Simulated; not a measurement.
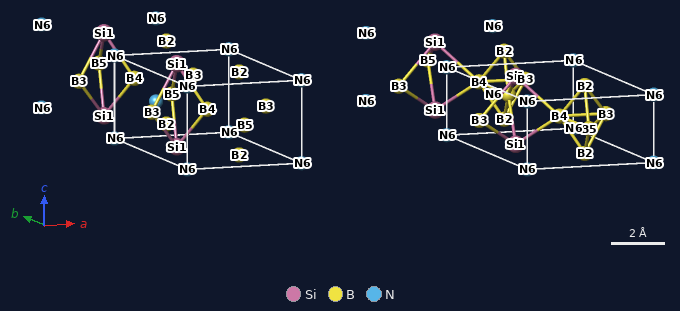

Two geometries of a crystal of SiB₄N (a generated structure, set up in P-6m2) (coarse preliminary run), drawn at one scale. One is the start of a relaxation, the other its converged end. The picture is a ball-and-stick view of the cell of the calculation, repeated 1 × 2 × 1 with one cell outlined, seen from a free direction.

The calculation used DFT PBE, scalar-relativistic, plane waves, PAW. Set-up: plane-wave cutoff 420 eV; k-point mesh 6 × 6 × 6; occupations gaussian; smearing width 0.1 eV; collinear spin; cell and atoms relaxed; force threshold 0.04 eV/Å; at most 70 steps.

Which of the two is the end point?

The right one is the relaxed one. The largest moves relative to the cell, 0.41 Å, are those of B3, B4 and B5. B4 goes along [1 −1 0]. N and Si stay in place. The volume changes by +0.3 %, with a = b 4.432 → 4.906 Å (+10.7 %), c 3.383 → 2.769 Å (−18.1 %). Near-neighbour distances that change, for instance: B3–B4 2.156 → 3.105 Å, Si1–Si1 3.383 → 2.769 Å, B3–B4 (another image) 2.276 → 1.801 Å, B2–B3 2.142 → 1.732 Å. New near contacts form, among them: B2–B3 (2.14 → 1.73 Å), B2–B4 (2.14 → 1.73 Å), B2–B5 (2.14 → 1.73 Å). Bond angles that change, for instance: Si1–B3–Si1 107.3° → 75.4°, B3–Si1–B3 107.3° → 75.4°, B3–Si1–B4 61.8° → 86.5°. The space group stays P-6m2 (No. 187). Over 10 accepted moves (14 points after the start) the energy falls by 374 meV per atom. The largest force component goes from 0.95 to 0.011 eV/Å. Pressure: −18.31 GPa at the start and 0.14 GPa at the end. The line search rejected the trial steps at points 7, 10 of the run, counted from 0. At 2 points the geometry stayed and the basis and grid were re-selected for the new cell (energy shift of 6.0 meV per atom at most each time). The program noted that the starting moments weren't kept. The run may lie on a higher electronic state than the lowest, so the end point isn't shown to be the ground-state structure.

Cost: the PBE cell relaxation behind this (6 atoms in its input) took 7 min (wall time) on one thread of Intel Xeon at 2.5 GHz (Skylake/Cascade Lake), with a peak memory of 0.47 GiB. Launch command: `dft run input.yaml --threads 1 --pin off --max-ram 2560MiB --backend cpu --events-out ev --progress --plain --runs-dir out`. The host was shared with other jobs. The program was a development build.
